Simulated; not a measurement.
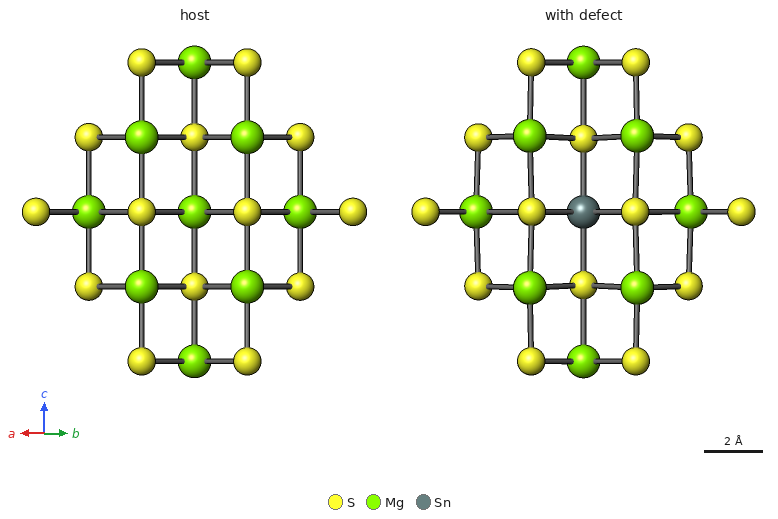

Left: perfect MgS. Right: the same region with one point defect, after relaxing the atoms in a supercell of 64 sites. A ball-and-stick model of the atoms within 6.0 Å of one point, in a slice 4.2 Å thick across the line of sight, seen along [110].

Computed with an electronic-structure code, DFT, PBEsol, PAW, plane waves. (plane-wave cutoff 420 eV; k-point mesh 1 × 1 × 1; mesh shifted by (0.25, 0.25, 0.25); collinear spin) Fermi-Dirac smearing of 0.01 eV. A uniform background neutralises the charged cell. The axes drawn are those of the host's conventional cell.

What kind of defect was made?

Answer. A magnesium atom is replaced by tin.

The charge state of the cell is +2.

How does the lattice respond?

Answer. In the host the Mg atom has 6 S at 2.59 Å; the Sn atom ends with 6 S at 2.54 Å. Of the host's atoms, a magnesium atom moves furthest from its site, by 0.07 Å. The cell ends without a net magnetic moment.

Limits of the set-up: the cell is charged, on a uniform background, and energies carry no finite-size correction.

The PBEsol relaxation behind this (64 atoms in its input) needed 4 s of wall time on one NVIDIA GB200 GPU, with 8 threads of Arm Neoverse V2. The machine was shared with other jobs. The program was a development build.
